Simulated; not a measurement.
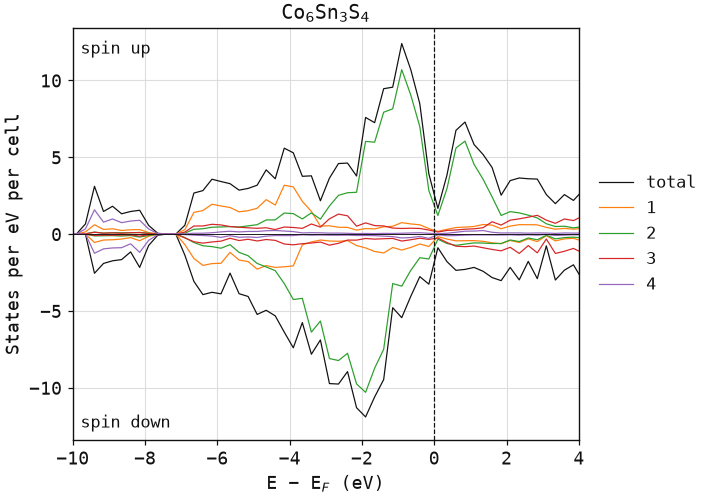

Density of states. Energies are counted from the Fermi level. The partial curves are projected on Löwdin-orthogonalised atomic shells. Spin-down states are drawn negative.

System: Co₆Sn₃S₄ (defect cell), 13 atoms in the cell, cell charge −1 e; a = 7.57 Å, b = 5.43 Å, c = 5.48 Å, α = 89.22°, β = 88.80°, γ = 87.57°.

Computed with an electronic-structure code: DFT with r2SCAN, PAW plane waves, spin-polarised, 3×4×4 k mesh, Fermi-Dirac smearing of 0.014 eV.

Q: The numbered curves are projections. Which is which? The candidates: Co 3d, S 3p, Sn 5p, Sn 5s.

A: 1 is S 3p; 2 is Co 3d; 3 is Sn 5p; 4 is Sn 5s.

Q: What is the density of states at the Fermi level?

A: It is a metal. The density of states at the Fermi level isn't well fixed here: it changes fast, and within 0.3 eV it runs from 2.6 to 9.6 per eV and cell.

Some starting moments didn't survive the run. The cell carries a charge of -1 e on a uniform background.

Run time: the run behind this (13 atoms in its input) took 3 min of wall time on 2 threads (processor not recorded). The program was a development build.
